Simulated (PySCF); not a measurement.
**C$_{10}$H$_{17}$PSi (PhP(H)CH2SiMe3 (3)): density, localisation and related maps**

Input

```
{"job": {"kind": "uv", "xc": "PBE0", "basis": "def2-SVPD", "ip": false}, "charge": 0, "multiplicity": 1}
C     -3.231435     1.751386     0.663699
Si    -2.415384     0.090326     0.319708
C     -2.932687    -1.167284     1.617984
C     -2.912141    -0.516253    -1.391948
C     -0.534027     0.319691     0.388997
P      0.420630    -1.228912     0.015244
C      2.131300    -0.564737    -0.105764
C      2.952101    -0.637317     1.027593
C      4.249756    -0.129614     1.001748
C      4.752829     0.441714    -0.166075
C      3.950653     0.507949    -1.305100
C      2.648538     0.012776    -1.273329
H     -2.939796     2.502264    -0.087596
H     -4.329269     1.660184     0.640152
H     -2.946998     2.136920     1.655638
H     -2.423307    -2.130309     1.456259
H     -2.676451    -0.819067     2.631304
H     -4.019520    -1.344821     1.586486
H     -2.502349    -1.517733    -1.598230
H     -2.550593     0.165789    -2.178347
H     -4.008427    -0.580543    -1.480547
H     -0.225020     1.149256    -0.269301
H     -0.270789     0.611464     1.420901
H      0.162615    -1.267756    -1.389008
H      2.568964    -1.103899     1.940025
H      4.875357    -0.189863     1.895948
H      5.773191     0.831964    -0.190824
H      4.341040     0.950714    -2.224890
H      2.023514     0.076341    -2.168422
```

Command:

```sh
OMP_NUM_THREADS=1 python probes_run.py task.json out
```

Geometry: PBE0-D3(BJ)/def2-SVP.

Theory: PySCF 2.14.0, PBE0/def2-SVPD, SCF density, gas phase.

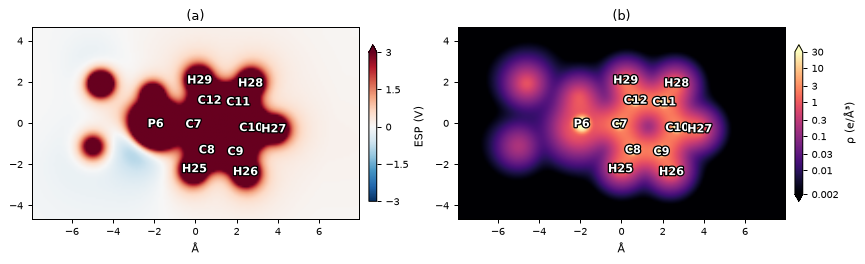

Figure 1. (a) electrostatic potential; (b) total electron density on the plane of atoms C10, C11 and H28.

### What do the fields say about this system?

The plane passes through P, C and H nuclei.
C–C (1.39 Å): ρ at the midpoint is about 2.1 e/Å³.
C–P (1.84 Å): ρ is about 1.1 e/Å³ halfway.
C–H (1.09 Å): ρ is about 2 e/Å³ halfway.
In this plane, outside the dense part of the molecule, the potential is most negative (−0.8 V) near P6.

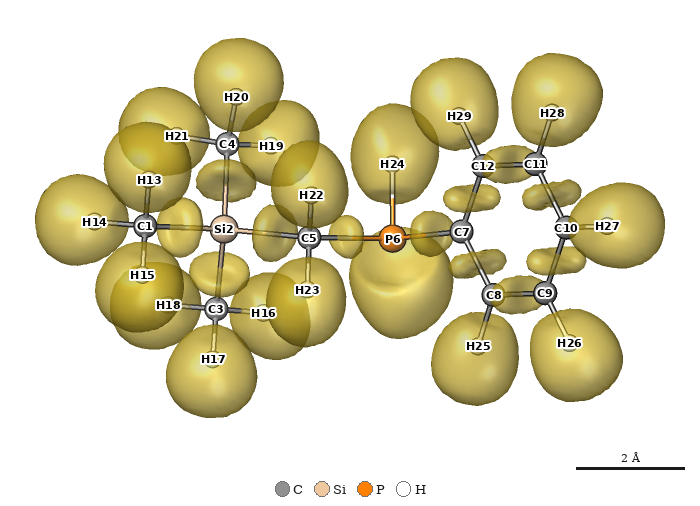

Figure 2. Isosurface of the electron localisation function at 0.85 (yellow), seen at a tilt. Core shells and regions of very low density are left out.

### Identify the bonds, lone pairs and shells in this picture.

The surface consists of six regions between bonded C–C atoms (shared pairs), two regions between bonded C–P atoms (shared pairs), four regions between bonded C–Si atoms (shared pairs), 17 regions around hydrogen nuclei and one lobe on P, pointing away from the bonds (lone pairs). Along the contacts the grid gives the following. C–C (1.39 Å): the ELF peaks at about 0.95 between the atoms (a covalent bond). C–P (1.84 Å): the ELF peaks at about 0.95 between the atoms (localised, covalent bonding).

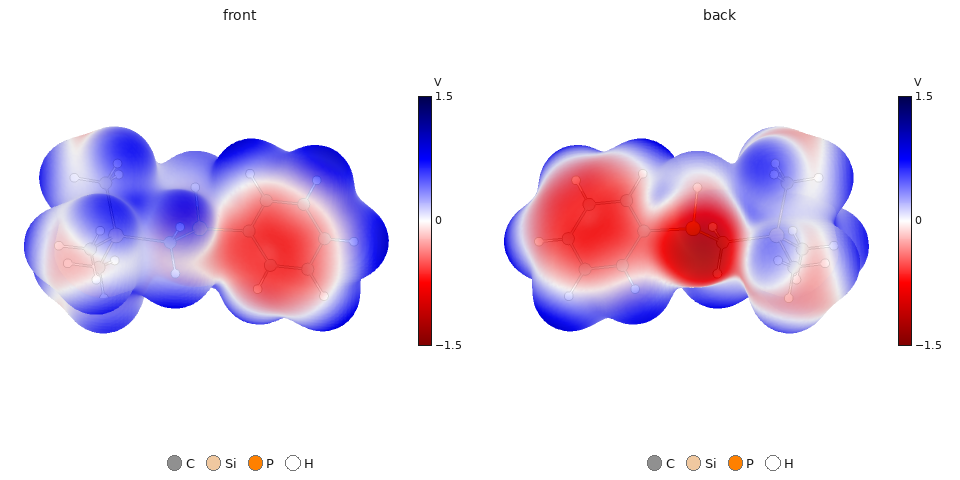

Figure 3. The electrostatic potential painted on the density surface at 0.002 e/bohr³, seen from the front and from behind; the colour scale runs from red (negative) to blue (positive).

### Which sites attract a positive test charge, and which a negative one?

A positive charge is drawn to the negative regions and a negative charge to the positive ones. The most negative region (about −1.1 V) lies over P6, the most positive (about +0.9 V) over H26, H27, H28 and H29.

### How polar is the molecule by this calculation?

Its dipole moment is 1.36 D.

Run time: the TDDFT PBE0/def2-SVPD run behind this (29 atoms in its input) took 6.9 min (wall time) on one thread of AMD EPYC 7R43, with a peak memory of 2.2 GiB. The host was shared with other jobs.
